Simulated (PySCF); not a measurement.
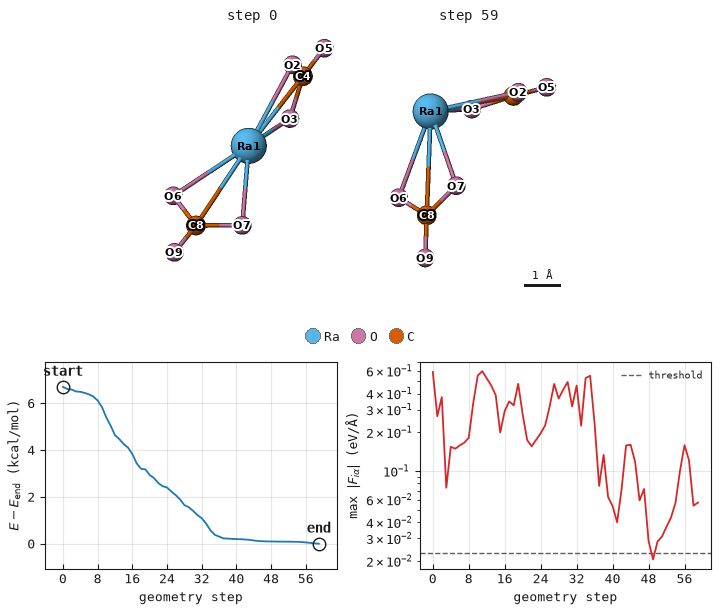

First and last geometry of a relaxation of RaC2O6 (charge −2), with the history of the run. The picture is a ball-and-stick view, seen from a free direction.

The start is a saddle point found before, displaced along its imaginary mode.

Level of theory: RKS r2SCAN, Ra CRENBL with ECP78, O def2-SVP, C def2-SVP; non-relativistic Hamiltonian with scalar-relativistic core potentials; density fitting; C-PCM eps 78.36 in PySCF. 

Read the history and describe the run.

Answer. The relaxation stopped without meeting its thresholds, so the last structure isn't shown to be converged. The atom that moves furthest after the best rigid fit is Ra1 (1.42 Å). By element the largest moves are Ra 1.42 Å, O 1.30 Å, C 0.63 Å. Among the contacts that change: Ra1–O2 2.685 → 2.627 Å, Ra1–O6 2.675 → 2.620 Å, Ra1–C4 3.097 → 3.063 Å, Ra1–O3 2.629 → 2.614 Å. Bond angles that change, for instance: C4–Ra1–C8 172.0° → 109.2°, O2–Ra1–O7 150.9° → 91.2°, O2–Ra1–C8 162.9° → 107.1°. Over 59 geometry steps the energy falls by 6.70 kcal/mol. The largest force component goes from 0.59 to 0.057 eV/Å. The forces were under the threshold at step 49 (counted from 0), but the run went on from there.

Limits of the set-up: the basis has no diffuse functions, which an anion needs.

Cost: the PySCF run behind this (9 atoms in its input) lasted 7 min of wall time on 4 threads of AMD EPYC 9R45 (Zen 5). The host was shared, so the time is rough.
